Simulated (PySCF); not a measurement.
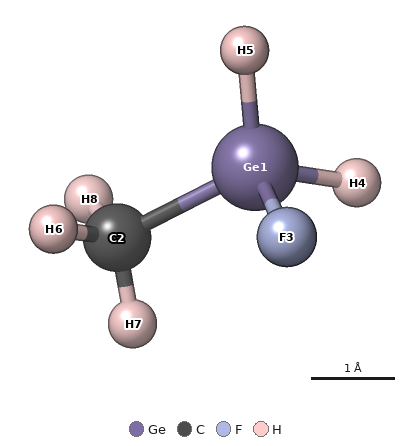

Figure 1. The starting structure (ball-and-stick view, seen at a tilt; atoms are numbered from 1 in the order of the input). Sticks mark near contacts. Bond lengths as drawn: C–Ge 1.99 Å, C–H 1.08 to 1.09 Å, F–Ge 1.72 Å and Ge–H 1.50 to 1.51 Å.

Geometry relaxation of CH₅FGe

System: CH₅FGe, SMILES [CH3][GeH2][F].
Method: PBE0-D3(BJ)/def2-SVP geometry optimisation, gas phase (PySCF 2.14.0).

### The input
```
{"job": {"xc": "PBE0", "basis": "def2-SVP", "d3": "d3bj", "grid": 2, "kind": "geom", "shake": 0.01}, "charge": 0, "multiplicity": 1}
Ge     0.918018    -0.039907    -0.074403
C     -1.059322     0.183295    -0.006328
F      1.209982    -1.525918     0.735910
H      1.535347    -0.261710    -1.437041
H      1.710729     0.953431     0.716094
H     -1.386276     0.210230     1.030182
H     -1.519783    -0.657466    -0.499549
H     -1.362618     1.109493    -0.492766
```

The first line tells a small driver script what to run in PySCF; the rest is the geometry in Å.

Hardware: 1 CPU thread, shared host.

Launched with:
```bash
OMP_NUM_THREADS=1 python <driver script> task.json out
```

### Output
```
step   0  E = -2217.21343012  max force = 0.026733
step   1  E = -2217.21620207  max force = 0.014430
step   2  E = -2217.21724852  max force = 0.001597
step   3  E = -2217.21726565  max force = 0.000688
step   4  E = -2217.21726721  max force = 0.000109
optimisation converged
```

### Trajectory as extended XYZ (Å, eV, eV/Å), 5 frames, from step=0 to step=4
```
8
Properties=species:S:1:pos:R:3:forces:R:3 step=0 energy=-60333.45054
Ge    0.9180   -0.0399   -0.0744   -1.2985   0.1355  -0.1638
C    -1.0593    0.1833   -0.0063    1.3747   0.3321  -0.0227
F     1.2100   -1.5259    0.7359    0.1332  -0.9722   0.5295
H     1.5353   -0.2617   -1.4370    0.0067   0.0785  -0.5653
H     1.7107    0.9534    0.7161    0.2824   0.7141   0.3781
H    -1.3863    0.2102    1.0302   -0.0471  -0.0069   0.4221
H    -1.5198   -0.6575   -0.4995   -0.3264  -0.5651  -0.3761
H    -1.3626    1.1095   -0.4928   -0.1249   0.2839  -0.2018
8
Properties=species:S:1:pos:R:3:forces:R:3 step=1 energy=-60333.52596
Ge    0.9291   -0.1389    0.0317    0.3315  -0.2589   0.0730
C    -0.9531    0.2623   -0.0636   -0.3793  -0.1994   0.1661
F     1.1235   -1.6878    0.8829   -0.0924   0.7420  -0.4004
H     1.5247   -0.3130   -1.3910    0.0123  -0.0880   0.2510
H     1.7000    0.9379    0.8415   -0.0422  -0.2612  -0.0520
H    -1.3708    0.3335    0.9534   -0.0005   0.0123  -0.0644
H    -1.4832   -0.5446   -0.5956    0.0361   0.0697   0.0287
H    -1.1489    1.2111   -0.5866    0.1345  -0.0165  -0.0021
8
Properties=species:S:1:pos:R:3:forces:R:3 step=2 energy=-60333.55444
Ge    0.9311   -0.1204    0.0179   -0.0221  -0.0821   0.0372
C    -0.9684    0.2576   -0.0582   -0.0365  -0.0497   0.0443
F     1.1173   -1.6460    0.8596   -0.0214   0.0760  -0.0411
H     1.5543   -0.3318   -1.3727    0.0015   0.0026  -0.0112
H     1.7205    0.9107    0.8428   -0.0048   0.0127   0.0052
H    -1.3857    0.3304    0.9570    0.0350   0.0139  -0.0073
H    -1.4960   -0.5470   -0.5912    0.0329   0.0120  -0.0150
H    -1.1518    1.2069   -0.5824    0.0154   0.0145  -0.0120
8
Properties=species:S:1:pos:R:3:forces:R:3 step=3 energy=-60333.55491
Ge    0.9289   -0.1214    0.0176    0.0183  -0.0139   0.0025
C    -0.9674    0.2566   -0.0571   -0.0354  -0.0067   0.0092
F     1.1115   -1.6443    0.8582   -0.0025  -0.0022   0.0001
H     1.5523   -0.3320   -1.3736    0.0018   0.0029  -0.0033
H     1.7161    0.9112    0.8434    0.0009   0.0067   0.0011
H    -1.3809    0.3310    0.9588    0.0092   0.0068  -0.0009
H    -1.4925   -0.5474   -0.5925    0.0057   0.0055  -0.0071
H    -1.1469    1.2068   -0.5820    0.0020   0.0009  -0.0015
8
Properties=species:S:1:pos:R:3:forces:R:3 step=4 energy=-60333.55495
Ge    0.9292   -0.1227    0.0177    0.0004   0.0034  -0.0025
C    -0.9680    0.2568   -0.0569   -0.0044  -0.0022   0.0009
F     1.1105   -1.6457    0.8580    0.0004  -0.0056   0.0018
H     1.5528   -0.3322   -1.3739    0.0004   0.0008   0.0012
H     1.7158    0.9109    0.8436   -0.0002  -0.0003  -0.0005
H    -1.3801    0.3322    0.9594    0.0017   0.0021   0.0007
H    -1.4931   -0.5462   -0.5934   -0.0003   0.0018  -0.0019
H    -1.1458    1.2074   -0.5818    0.0018   0.0001   0.0003
```

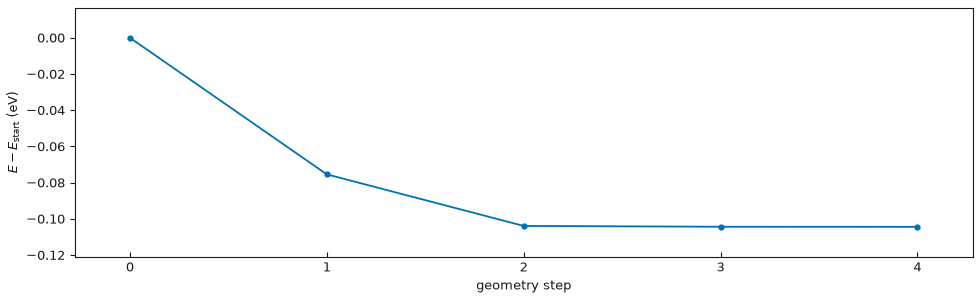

Figure 2. Progress of the relaxation, step by step (steps are counted from 0).

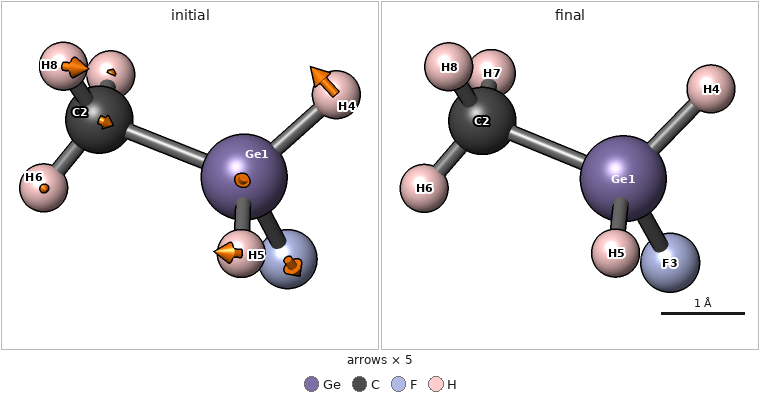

Figure 3. Before (left) and after (right) the relaxation, at one scale (ball-and-stick view, seen at a tilt). The orange arrows give the displacements, magnified 5 times. H4 moves most after the best rigid fit: 0.097 Å. By element the largest moves are H 0.097 Å, F 0.070 Å, Ge 0.045 Å, C 0.041 Å. Among the contacts that change: Ge1–C2 1.991 → 1.936 Å, Ge1–H5 1.497 → 1.539 Å, Ge1–F3 1.718 → 1.749 Å, Ge1–H4 1.512 → 1.539 Å. Among the angles that change: C2–Ge1–H4 116.9° → 112.9°, C2–Ge1–H5 115.7° → 112.9°, F3–Ge1–H4 103.2° → 105.9°. Over 4 geometry steps the energy falls by 0.104 eV. The largest force component goes from 1.4 to 0.0056 eV/Å. (Atoms are counted from 1 in the order of the input.)

### Summary

```json
{"quantity": "outcome", "value": "converged"}
{"quantity": "total energy", "value": "−2217.217267 hartree"}
{"quantity": "dipole moment", "value": "2.44 D"}
{"quantity": "point group", "value": "Cs"}
{"quantity": "wall time", "value": "15 s"}
{"quantity": "peak memory", "value": "0.44 GiB"}
```

Hardware: one thread of Arm Neoverse V1. The machine was shared with other jobs.
